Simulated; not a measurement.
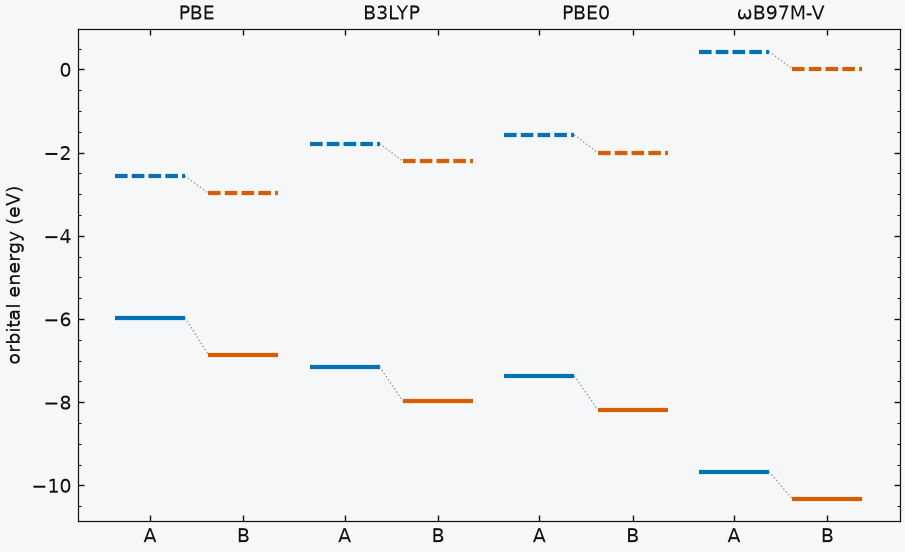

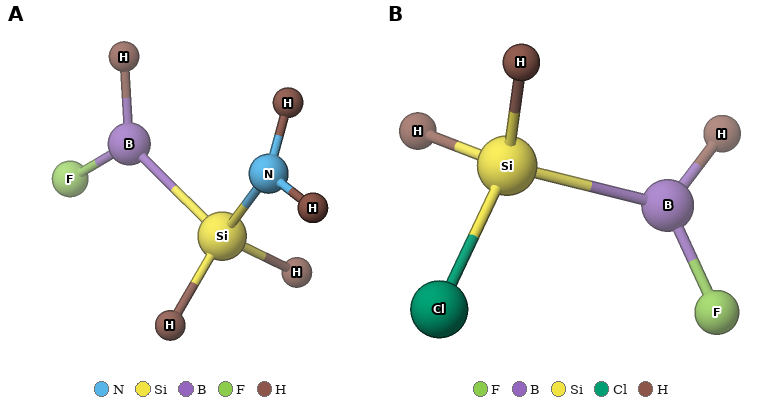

One change: A, BSiNH₅F (SMILES N[SiH2]BF), becomes B, BSiH₃ClF (SMILES FB[SiH2]Cl). NH₂ on Si is replaced by Cl. HOMO (solid) and LUMO (dashed) computed in def2-TZVPP at PBE0-D4/def2-TZVP geometries, both minima by their frequencies, gas phase. Empty levels above zero depend strongly on the basis.

Question: What does the change do to HOMO and LUMO?

Answer: PBE: the HOMO falls by 0.89 eV, the LUMO falls by 0.42 eV, and the separation goes from 3.41 to 3.88 eV. B3LYP: the HOMO falls by 0.83 eV, the LUMO falls by 0.42 eV, and the separation goes from 5.37 to 5.77 eV. PBE0: the HOMO falls by 0.81 eV, the LUMO falls by 0.43 eV, and the separation goes from 5.80 to 6.18 eV. ωB97M-V: the HOMO falls by 0.66 eV, the LUMO falls by 0.41 eV, and the separation goes from 10.10 to 10.35 eV.

Question: Do the functionals agree on the effect?

Answer: They agree on the direction for both levels; the HOMO shift lies between −0.89 and −0.66 eV and the LUMO shift between −0.43 and −0.41 eV, while the separations themselves differ by up to 6.7 eV between functionals.

Known limits of this run: one conformer of each flexible molecule.
